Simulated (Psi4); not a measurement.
# Interaction calculation, with input and output: C3H5F3 (part 1 of 2)

- system: C3H5F3
- method: SAPT0/jun-cc-pV(D+d)Z, RHF (Psi4 1.11)

The geometry comes from this level: GFN2-xTB.

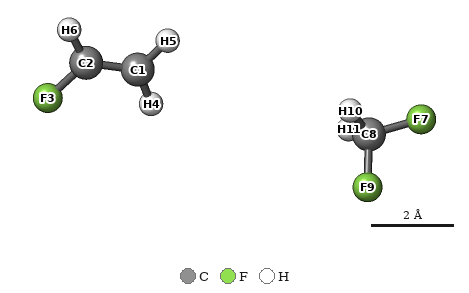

*The structure (ball-and-stick view, seen at a tilt; atoms are numbered from 1 in the order of the input).*

Bond lengths as drawn: C–C 1.32 Å, C–F 1.34 Å and C–H 1.07 to 1.10 Å.

**Input (input.in)**
```
memory 1.6 GB

molecule {
  0 1
  C      0.250680    -0.671830     1.509680
  C      1.355310    -0.768560     2.217130
  F      1.995580    -1.933860     2.377640
  H     -0.184090    -1.532550     1.033070
  H     -0.243860     0.273710     1.401650
  H      1.858970     0.037500     2.731530
  --
  0 1
  F     -2.989670     2.346510    -4.642220
  C     -1.874520     1.744280    -4.194400
  F     -1.365920     1.003820    -5.193430
  H     -1.142810     2.515470    -3.916240
  H     -2.141700     1.078330    -3.362070
  units angstrom
  symmetry c1
  no_reorient
  no_com
}

set {
  basis     jun-cc-pV(D+d)Z
  reference rhf
  scf_type  df
}

E = energy("sapt0")
```

Machine: 1 thread of AMD EPYC (Zen 3), 176 GiB of memory available, shared host.

Launched with:
```bash
psi4 -n 1 input.in input.out
```

**The program's output**
```
Psi4 1.11 release

   => Loading Basis Set <=

    Name: JUN-CC-PV(D+D)Z
    Role: ORBITAL
    Keyword: BASIS

   => Loading Basis Set <=

    Name: JUN-CC-PV(D+D)Z
    Role: ORBITAL
    Keyword: BASIS

  //>>>>>>>>>>>>>>>>>>>>>>>>>>>>>>>>>>>//
  //              Dimer HF             //
  //<<<<<<<<<<<<<<<<<<<<<<<<<<<<<<<<<<<//

   => Loading Basis Set <=

    Name: JUN-CC-PV(D+D)Z
    Role: ORBITAL
    Keyword: BASIS

         ---------------------------------------------------------
                                   SCF
                              RHF Reference
                        1 Threads,   1525 MiB Core
         ---------------------------------------------------------

  ==> Geometry <==

    Molecular point group: c1
    Full point group: C1

    Geometry (in Angstrom), charge = 0, multiplicity = 1:

       Center              X                  Y                   Z               Mass
    ------------   -----------------  -----------------  -----------------  -----------------
         C            0.250680000000    -0.671830000000     1.509680000000    12.000000000000
         C            1.355310000000    -0.768560000000     2.217130000000    12.000000000000
         F            1.995580000000    -1.933860000000     2.377640000000    18.998403162730
         H           -0.184090000000    -1.532550000000     1.033070000000     1.007825032230
         H           -0.243860000000     0.273710000000     1.401650000000     1.007825032230
         H            1.858970000000     0.037500000000     2.731530000000     1.007825032230
         F           -2.989670000000     2.346510000000    -4.642220000000    18.998403162730
         C           -1.874520000000     1.744280000000    -4.194400000000    12.000000000000
         F           -1.365920000000     1.003820000000    -5.193430000000    18.998403162730
         H           -1.142810000000     2.515470000000    -3.916240000000     1.007825032230
         H           -2.141700000000     1.078330000000    -3.362070000000     1.007825032230

  Running in c1 symmetry.

  Rotational constants: A =      0.21734  B =      0.00885  C =      0.00858 [cm^-1]
  Rotational constants: A =   6515.78725  B =    265.38202  C =    257.22544 [MHz]
  Nuclear repulsion =  187.291084598645824

  Charge       = 0
  Multiplicity = 1
  Electrons    = 50
  Nalpha       = 25
  Nbeta        = 25

  ==> Algorithm <==

  SCF Algorithm Type is DF.
  DIIS enabled.
  MOM disabled.
  Fractional occupation disabled.
  Guess Type is SAD.
  Energy threshold   = 1.00e-08
  Density threshold  = 1.00e-08
  Integral threshold = 1.00e-12

  ==> Primary Basis <==

  Basis Set: JUN-CC-PV(D+D)Z
    Blend: JUN-CC-PV(D+D)Z
    Number of shells: 63
    Number of basis functions: 133
    Number of Cartesian functions: 139
    Spherical Harmonics?: true
    Max angular momentum: 2

   => Loading Basis Set <=

    Name: (JUN-CC-PV(D+D)Z AUX)
    Role: JKFIT
    Keyword: DF_BASIS_SCF

  ==> Integral Setup <==

  DFHelper Memory: AOs need 0.063 GiB; user supplied 1.118 GiB.
  SCF_SUBTYPE=INCORE selected. In-core MEM_DF algorithm will be used.
  Using in-core AOs.

  ==> MemDFJK: Density-Fitted J/K Matrices <==

    J tasked:                   Yes
    K tasked:                   Yes
    wK tasked:                   No
    Memory [MiB]:              1144
    Algorithm:                 Core
    Schwarz Cutoff:           1E-12
    Mask sparsity (%):      25.8692
    Fitting Condition:        1E-10

   => Auxiliary Basis Set <=

  Basis Set: (JUN-CC-PV(D+D)Z AUX)
    Blend: JUN-CC-PVDZ-JKFIT
    Number of shells: 207
    Number of basis functions: 589
    Number of Cartesian functions: 671
    Spherical Harmonics?: true
    Max angular momentum: 3

  Minimum eigenvalue in the overlap matrix is 4.3970382919E-04.
  Reciprocal condition number of the overlap matrix is 6.5954072574E-05.
    Using symmetric orthogonalization.

  ==> Pre-Iterations <==

  SCF Guess: Superposition of Atomic Densities via on-the-fly atomic UHF (no occupation information).

   -------------------------
    Irrep   Nso     Nmo
   -------------------------
     A        133     133
   -------------------------
    Total     133     133
   -------------------------

  ==> Iterations <==

                           Total Energy        Delta E     RMS |[F,P]|

   @DF-RHF iter SAD:  -413.50827132967720   -4.13508e+02   0.00000e+00
   @DF-RHF iter   1:  -414.70882571340383   -1.20055e+00   3.66396e-03 DIIS/ADIIS
   @DF-RHF iter   2:  -414.80352235338404   -9.46966e-02   1.81387e-03 DIIS/ADIIS
   @DF-RHF iter   3:  -414.82470116321247   -2.11788e-02   3.26715e-04 DIIS/ADIIS
   @DF-RHF iter   4:  -414.82601320381605   -1.31204e-03   9.46644e-05 DIIS
   @DF-RHF iter   5:  -414.82612443226265   -1.11228e-04   2.52751e-05 DIIS
   @DF-RHF iter   6:  -414.82613619190164   -1.17596e-05   7.64813e-06 DIIS
   @DF-RHF iter   7:  -414.82613787754900   -1.68565e-06   4.00323e-06 DIIS
   @DF-RHF iter   8:  -414.82613812239811   -2.44849e-07   8.90237e-07 DIIS
   @DF-RHF iter   9:  -414.82613814633339   -2.39353e-08   2.41450e-07 DIIS
   @DF-RHF iter  10:  -414.82613814746344   -1.13005e-09   1.01939e-07 DIIS
   @DF-RHF iter  11:  -414.82613814760401   -1.40574e-10   2.52091e-08 DIIS
   @DF-RHF iter  12:  -414.82613814761794   -1.39266e-11   4.35475e-09 DIIS
  Energy and wave function converged.

  ==> Post-Iterations <==

    Orbital Energies [Eh]
    ---------------------

    Doubly Occupied:

       1A    -26.327816     2A    -26.327744     3A    -26.323837
       4A    -11.418933     5A    -11.340483     6A    -11.248898
       7A     -1.680759     8A     -1.639559     9A     -1.616524
      10A     -1.063174    11A     -0.977120    12A     -0.845986
      13A     -0.787388    14A     -0.781143    15A     -0.766191
      16A     -0.745606    17A     -0.696042    18A     -0.692145
      19A     -0.673874    20A     -0.637882    21A     -0.626457
      22A     -0.596329    23A     -0.564063    24A     -0.537707
      25A     -0.392184

    Virtual:

      26A      0.049821    27A      0.070043    28A      0.079476
      29A      0.081464    30A      0.093253    31A      0.096505
      32A      0.100274    33A      0.108198    34A      0.119937
      35A      0.132350    36A      0.148078    37A      0.213427
      38A      0.239840    39A      0.251915    40A      0.262755
      41A      0.270225    42A      0.287394    43A      0.290524
      44A      0.293842    45A      0.307102    46A      0.315047
      47A      0.316045    48A      0.330481    49A      0.336342
      50A      0.343544    51A      0.346787    52A      0.364275
      53A      0.375951    54A      0.405538    55A      0.440261
      56A      0.456155    57A      0.503970    58A      0.522618
      59A      0.528425    60A      0.718133    61A      0.766708
      62A      0.784546    63A      0.791837    64A      0.795422
      65A      0.861491    66A      0.867036    67A      0.891887
      68A      0.898740    69A      0.909818    70A      0.922013
      71A      0.961489    72A      0.978099    73A      1.118598
      74A      1.144695    75A      1.190300    76A      1.228884
      77A      1.232836    78A      1.289675    79A      1.304304
      80A      1.378594    81A      1.389649    82A      1.618796
      83A      1.674719    84A      1.703047    85A      1.706403
      86A      1.714244    87A      1.729645    88A      1.750205
      89A      1.755824    90A      1.771371    91A      1.781128
      92A      1.797615    93A      1.833863    94A      1.838279
      95A      1.870626    96A      1.920795    97A      1.927294
      98A      1.949617    99A      1.971831   100A      1.972719
     101A      2.002159   102A      2.059030   103A      2.148770
     104A      2.152914   105A      2.246424   106A      2.274513
     107A      2.285236   108A      2.293904   109A      2.506303
     110A      2.619565   111A      2.638424   112A      2.652382
     113A      2.723356   114A      2.738562   115A      2.850074
     116A      2.916671   117A      3.021477   118A      3.281751
     119A      3.946844   120A      3.958210   121A      3.972566
     122A      3.981807   123A      4.005369   124A      4.012547
     125A      4.016582   126A      4.193002   127A      4.224422
     128A      4.333705   129A      4.396936   130A      4.408292
     131A      4.540228   132A      4.578712   133A      4.648190

    Final Occupation by Irrep:
              A
    DOCC [    25 ]
    NA   [    25 ]
    NB   [    25 ]

  @DF-RHF Final Energy:  -414.82613814761794

   => Energetics <=

    Nuclear Repulsion Energy =            187.2910845986458241
    One-Electron Energy =                -945.6187533175140061
    Two-Electron Energy =                 343.5015305712502141
    Total Energy =                       -414.8261381476179395

Computation Completed

Properties will be evaluated at   0.000000,   0.000000,   0.000000 [a0]

Properties computed using the SCF density matrix

 Multipole Moments:

 ------------------------------------------------------------------------------------
     Multipole            Electronic (a.u.)      Nuclear  (a.u.)        Total (a.u.)
 ------------------------------------------------------------------------------------

 L = 1.  Multiply by 2.5417464519 to convert [e a0] to [Debye]
 Dipole X            :         46.7384834          -46.6852304            0.0532530
 Dipole Y            :        -31.3428447           32.0195762            0.6767314
 Dipole Z            :        136.9136487         -136.1352843            0.7783645
 Magnitude           :                                                    1.0327887

 ------------------------------------------------------------------------------------

	total time  =          2 seconds =       0.03 minutes

  //>>>>>>>>>>>>>>>>>>>>>>>>>>>>>>>>>>>//
  //            Monomer A HF           //
  //<<<<<<<<<<<<<<<<<<<<<<<<<<<<<<<<<<<//

  ==> Geometry <==

    Molecular point group: c1
    Full point group: C1

    Geometry (in Angstrom), charge = 0, multiplicity = 1:

       Center              X                  Y                   Z               Mass
    ------------   -----------------  -----------------  -----------------  -----------------
         C            0.250680000000    -0.671830000000     1.509680000000    12.000000000000
         C            1.355310000000    -0.768560000000     2.217130000000    12.000000000000
         F            1.995580000000    -1.933860000000     2.377640000000    18.998403162730
         H           -0.184090000000    -1.532550000000     1.033070000000     1.007825032230
         H           -0.243860000000     0.273710000000     1.401650000000     1.007825032230
         H            1.858970000000     0.037500000000     2.731530000000     1.007825032230
      Gh(F)          -2.989670000000     2.346510000000    -4.642220000000    18.998403162730
      Gh(C)          -1.874520000000     1.744280000000    -4.194400000000    12.000000000000
      Gh(F)          -1.365920000000     1.003820000000    -5.193430000000    18.998403162730
      Gh(H)          -1.142810000000     2.515470000000    -3.916240000000     1.007825032230
      Gh(H)          -2.141700000000     1.078330000000    -3.362070000000     1.007825032230

  Running in c1 symmetry.

  Rotational constants: A =      0.21734  B =      0.00885  C =      0.00858 [cm^-1]
  Rotational constants: A =   6515.78725  B =    265.38202  C =    257.22544 [MHz]
  Nuclear repulsion =   67.838118458685827

  Charge       = 0
  Multiplicity = 1
  Electrons    = 24
  Nalpha       = 12
  Nbeta        = 12

  ==> Iterations <==

                           Total Energy        Delta E     RMS |[F,P]|

   @DF-RHF iter SAD:  -176.17071115587947   -1.76171e+02   0.00000e+00
   @DF-RHF iter   1:  -176.83305873817642   -6.62348e-01   2.63063e-03 DIIS/ADIIS
   @DF-RHF iter   2:  -176.89176440406661   -5.87057e-02   1.11895e-03 DIIS/ADIIS
   @DF-RHF iter   3:  -176.90180024962677   -1.00358e-02   2.18588e-04 DIIS/ADIIS
   @DF-RHF iter   4:  -176.90255774770503   -7.57498e-04   8.13703e-05 DIIS
   @DF-RHF iter   5:  -176.90263242629317   -7.46786e-05   1.98212e-05 DIIS
   @DF-RHF iter   6:  -176.90264094127474   -8.51498e-06   7.51133e-06 DIIS
   @DF-RHF iter   7:  -176.90264233163282   -1.39036e-06   3.43549e-06 DIIS
   @DF-RHF iter   8:  -176.90264251960991   -1.87977e-07   8.20250e-07 DIIS
   @DF-RHF iter   9:  -176.90264253679337   -1.71835e-08   1.61287e-07 DIIS
   @DF-RHF iter  10:  -176.90264253734881   -5.55445e-10   3.58632e-08 DIIS
   @DF-RHF iter  11:  -176.90264253737990   -3.10934e-11   7.47722e-09 DIIS
  Energy and wave function converged.

  ==> Post-Iterations <==

    Final Occupation by Irrep:
              A
    DOCC [    12 ]
    NA   [    12 ]
    NB   [    12 ]

  @DF-RHF Final Energy:  -176.90264253737990

   => Energetics <=

    Nuclear Repulsion Energy =             67.8381184586858268
    One-Electron Energy =                -377.2880542486030890
    Two-Electron Energy =                 132.5472932525373722
    Total Energy =                       -176.9026425373799043

Computation Completed

Properties will be evaluated at   0.000000,   0.000000,   0.000000 [a0]

Properties computed using the SCF density matrix

 Multipole Moments:
```

Cost: the Psi4 run behind this (11 atoms in its input) took 11 s of wall time on one thread of AMD EPYC 7R43 (Zen 3). The machine was shared with other jobs, which can slow a run.
